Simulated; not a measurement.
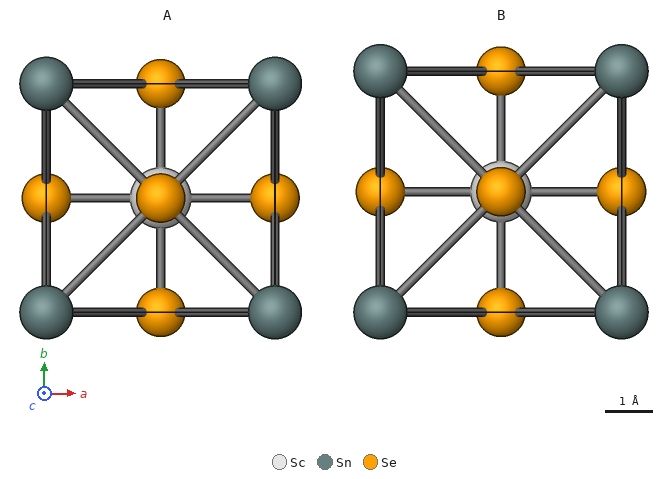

Two geometries of a crystal of ScSnSe$_{3}$ (built on the cubic perovskite type) (coarse preliminary run), drawn at one scale. One is the start of a relaxation, the other its converged end. A ball-and-stick model of the cell of the calculation, seen along the c axis.

All numbers below come from DFT PBE, scalar-relativistic, plane waves, PAW. (plane-wave cutoff 420 eV; k-point mesh 4 × 4 × 4; occupations gaussian; smearing width 0.1 eV; no spin polarisation; cell and atoms relaxed; force threshold 0.04 eV/Å; at most 70 steps)

Which of the two is the end point?

Answer. Structure B is the relaxed one. Case: cubic perovskite type (Pm-3m, No. 221). After 2 accepted moves (3 points after the start) the energy has fallen by 0.680 eV per cell of the calculation. All forces vanish by symmetry, so only the cell relaxes. The pressure goes from 11.87 to 0.26 GPa. The SCF was repeated once at an unchanged geometry on a basis and grid sized afresh for the cell, which shifted the energy by 1.7 meV per cell of the calculation at most. The atoms keep their places relative to the cell (all moves are under 0.005 Å). Cell: a = b = c 4.891 → 5.161 Å (+5.5 %). Volume +17.5 %. Near-neighbour distances that change, for instance: Se–Sn 3.458 → 3.649 Å, Sc–Se 2.445 → 2.580 Å. The space group stays Pm-3m (No. 221).

Run time: a run of the PBE cell relaxation behind this (5 atoms in its input) took 18 s (wall time) on one thread of Arm Neoverse V1, with a peak memory of 0.42 GiB. Command: `dft run input.yaml --threads 1 --pin off --max-ram 2560MiB --backend cpu --events-out ev --progress --plain --runs-dir out`. The host was shared, and the program was a development build.
